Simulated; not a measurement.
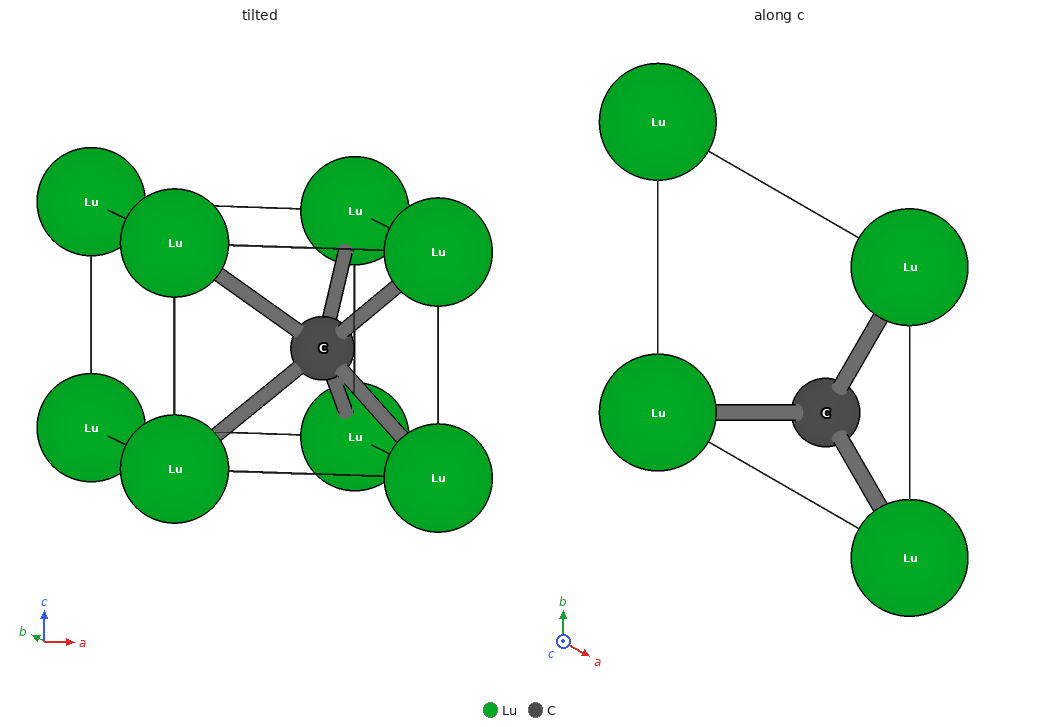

A ball-and-stick picture of a crystal structure, seen slightly off an axis and along the c axis. The wireframe shows the conventional unit cell.

LuC, tungsten carbide (WC) type, space group P-6m2 (No. 187), a = 3.473 Å, b = 3.473 Å, c = 2.950 Å, α = 90.00°, β = 90.00°, γ = 120.00°. The starting point was a structure type filled with these elements by a generator (whether the compound takes this form wasn't checked). Earlier steps of the study, as a rule a relaxation of our own, may have changed the cell and positions, so they can lie some per cent off the listed ones. It went into a calculation with the program.

This one geometry was computed with an electronic-structure code (DFT, plane waves, PAW) at four levels of theory: PBE with spin-orbit coupling, r2SCAN, PBEsol and LDA.

Which level gives the highest pressure at this volume, and what does that say about its equilibrium volume?

Highest: PBE with spin-orbit coupling (-0.5 GPa), which points to the largest equilibrium volume. Lowest, with the smallest volume: LDA (-8.7 GPa). Levels within 0.5 GPa of each other can't be told apart.

How does the band gap change with the level of theory?

All levels give a metal.

Collect the results in a table.

| level | cutoff (eV) | k-mesh of the run's cell | gap (eV) | pressure (GPa) |
| --- | --- | --- | --- | --- |
| PBE with spin-orbit coupling | 420 | 12×12×10 | metal | -0.5 |
| r2SCAN | 500 | 12×12×10 | metal | -1.8 |
| PBEsol | 420 | 12×12×10 | metal | -4.8 |
| LDA | 420 | 12×12×10 | metal | -8.7 |

Gaps are taken on the k-mesh, the band path or extra points of each run.

Wall times with 2 atoms in the input: LDA single point, 3.9 s; PBEsol single point, 3.9 s; r2SCAN single point, 9.4 s; PBE single point with spin-orbit coupling, 22 s. They ran on 2 threads of Arm Neoverse V2. Launch command: `dft run input.yaml --threads 2 --pin off --max-ram 2662MiB --backend cpu --events-out ev --progress --plain --runs-dir out`. Each time covers all that its run computed. The hosts were shared, so the times are rough. The program was a development build.
